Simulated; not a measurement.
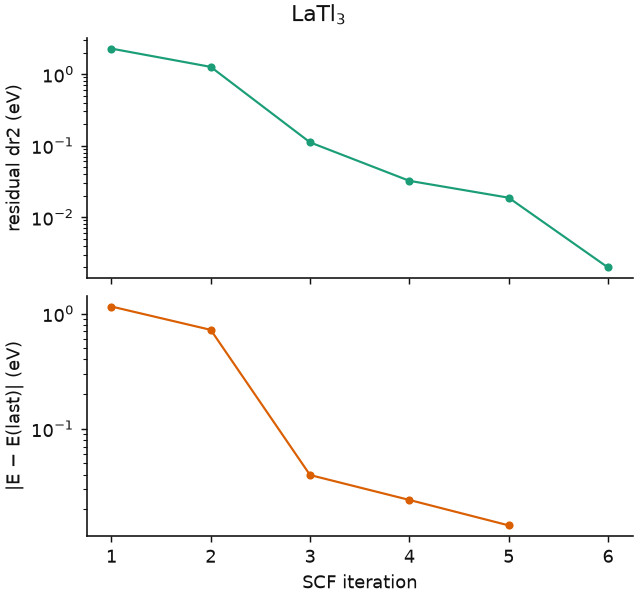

The plot shows the SCF iterations of a calculation: density residual dr2, distance of the Harris–Foulkes energy from its last value. dr2 is the charge part; the magnetisation has a residual of its own.

LaTl₃ (4 atoms in the cell), run with an electronic-structure code.

```
crystal:
  lattice:
    - [4.7989986337, 0.0, 0.0]
    - [0.0, 4.7989986337, 0.0]
    - [0.0, 0.0, 4.7989986337]
  atoms:
    - { symbol: La, position: [0.0, 0.0, 0.0], spin: 1.0 }
    - { symbol: Tl, position: [0.0, 0.5, 0.5], spin: 3.0 }
    - { symbol: Tl, position: [0.5, 0.5, 0.0], spin: 1.0 }
    - { symbol: Tl, position: [0.5, 0.0, 0.5], spin: 1.0 }
  symmetry: { detect: false }
basis:
  ecutwfc: 500
  ecutrho_ratio: 4
kpoints:
  mp_grid: { grid: [8, 8, 8] }
hamiltonian:
  xc: r2scan
scf:
  occupations: { method: gaussian, width: 0.05 }
output:
  forces: true
  stress: true
  write_density: true
  write_potential: true
  elf: true
  volumetric_format: npy
magnetization:
  spin_polarized: true
```

Launched with:
```bash
dft run input.yaml --threads 4 --pin off --max-ram 9216MiB --backend cpu --events-out ev --progress --plain --runs-dir out
```

Did the calculation converge?

Answer. It did not finish: the time limit cut it off after 6 iterations. The residual is still falling at the last step (down to 2 × 10⁻³).

What is the residual at the start and at the end?

Answer. It starts near 2.3 and ends near 2 × 10⁻³ eV.

The run behind this (4 atoms in its input) was stopped at its time limit after 65 s of wall time on 4 threads of Arm Neoverse V1, with a peak memory of 1.8 GiB. The host was shared with other jobs. The program was a development build.
